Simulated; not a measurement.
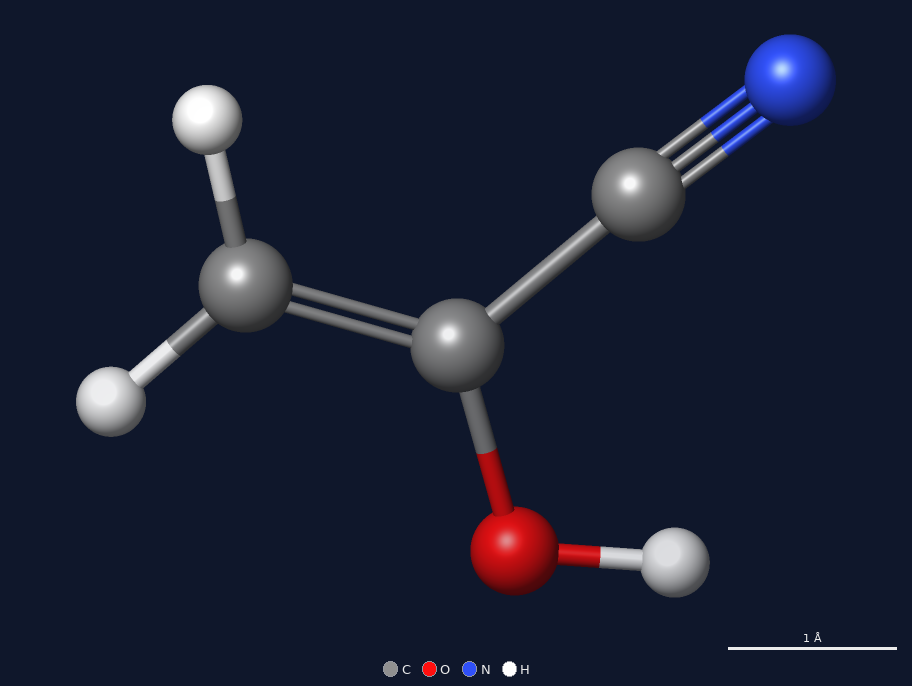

The structure as it stands in the input.

Input:

```yaml
crystal:
  periodic: [false, false, false]
  atoms:
    - {symbol: C, position_ang: [0.430024, 0.325417, 1.148297]}
    - {symbol: C, position_ang: [0.000727, -0.184042, -0.002047]}
    - {symbol: O, position_ang: [-0.157703, -1.516629, -0.192790]}
    - {symbol: C, position_ang: [-0.322541, 0.654836, -1.118026]}
    - {symbol: N, position_ang: [-0.595436, 1.283059, -2.043876]}
    - {symbol: H, position_ang: [0.541884, 1.393452, 1.257378]}
    - {symbol: H, position_ang: [0.669184, -0.324601, 1.979499]}
    - {symbol: H, position_ang: [-0.474141, -1.688592, -1.084235]}
basis:
  gaussian: {orbitals: def2-SVP}
magnetization: {spin_polarized: true, initial_magnetization: 0}
hamiltonian: {xc: {name: BLYP}}
md: {timestep: 0.5 fs, n_steps: 30, ensemble: nvt_langevin, temperature: 300, initial_velocities: maxwell_boltzmann, friction: 0.01, seed: 660}
```

It was started with:

```sh
dft run in.yaml --threads 2 --pin off --events-out ev --progress --plain --max-ram 4352MiB
```

Output (its end):

```
mean field -6688.40272611 eV, -245.7942666224 hartree, gradient 1.9e-5 eV, S^2 0.000000; 1 other end points of the search recorded, 0 dependent functions left out
the calculation of the forces begins
reference -6688.40298883 eV, -245.7942762772 hartree; 18, 18 occupied and 67, 67 virtual orbitals, 963 factors
md step    30: t =    15.00 fs  T =   262.1 K  F+E_penalty+E_count = -6688.40272611 eV  E_kin = 0.271048 eV  (34 SCF iters)
Total energy: -6688.40298883 eV, -245.7942762772 hartree
Atom 0 at     0.528054     0.279458     1.174860 Å, force     0.262741     0.727236     0.739430 eV/Å
Atom 1 at     0.016100    -0.191399     0.017989 Å, force    -0.489748    -0.004936    -1.868270 eV/Å
Atom 2 at    -0.215542    -1.556857    -0.245836 Å, force     0.329182     1.040567     0.599137 eV/Å
Atom 3 at    -0.307036     0.689608    -1.151200 Å, force     0.476394    -1.351788     2.370545 eV/Å
Atom 4 at    -0.635647     1.338058    -2.058113 Å, force    -0.282667     0.697190    -1.092436 eV/Å
Atom 5 at     0.714779     1.370043     1.430652 Å, force    -0.262303    -1.060740    -0.719176 eV/Å
Atom 6 at     0.778751    -0.425786     1.980244 Å, force    -0.085511    -0.140403    -0.035379 eV/Å
Atom 7 at    -0.722266    -1.639152    -1.077443 Å, force     0.051912     0.092872     0.006150 eV/Å
Dipole moment:     0.035619    -0.268259     0.294755 e Å
```

The calculation finished and met its thresholds.

Cost: the run behind this (8 atoms in its input) took 59 s of wall time on 2 threads of Arm Neoverse V1. The host was shared, so the time is rough. The program was a development build.
